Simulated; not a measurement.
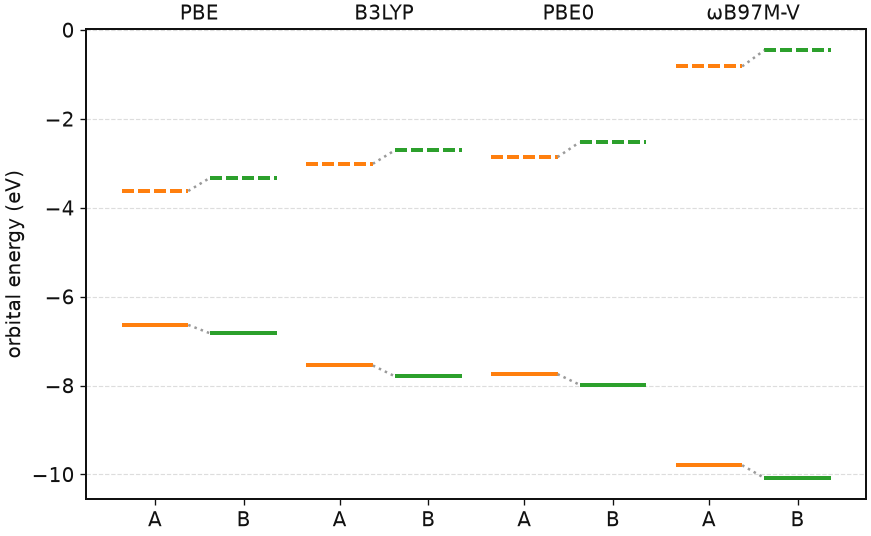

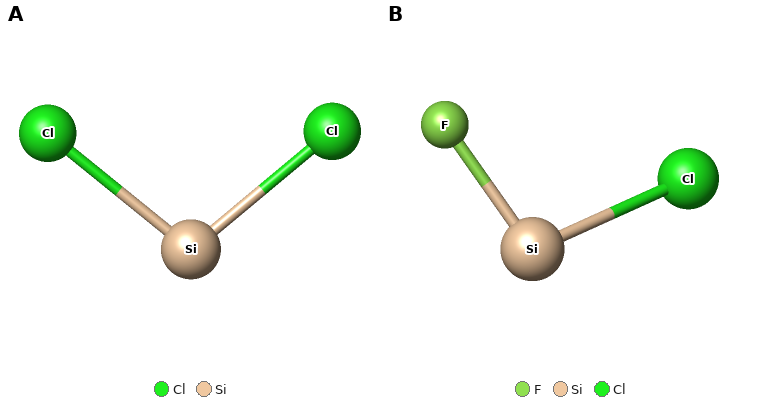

One change: A, SiCl₂ (SMILES Cl[Si]Cl), becomes B, SiClF (SMILES F[Si]Cl). Cl on Si is replaced by F. HOMO (solid) and LUMO (dashed) computed in def2-TZVPP at PBE0-D4/def2-TZVP geometries, both minima by their frequencies, gas phase.

### What does the change do to HOMO and LUMO?

PBE: the HOMO falls by 0.19 eV, the LUMO rises by 0.30 eV, and the separation goes from 3.01 to 3.51 eV. B3LYP: the HOMO falls by 0.25 eV, the LUMO rises by 0.31 eV, and the separation goes from 4.54 to 5.09 eV. PBE0: the HOMO falls by 0.24 eV, the LUMO rises by 0.34 eV, and the separation goes from 4.88 to 5.46 eV. ωB97M-V: the HOMO falls by 0.29 eV, the LUMO rises by 0.36 eV, and the separation goes from 8.97 to 9.62 eV.

### Do the functionals agree on the effect?

They agree on the direction for both levels; the HOMO shift lies between −0.29 and −0.19 eV and the LUMO shift between 0.30 and 0.36 eV, while the separations themselves differ by up to 6.1 eV between functionals.
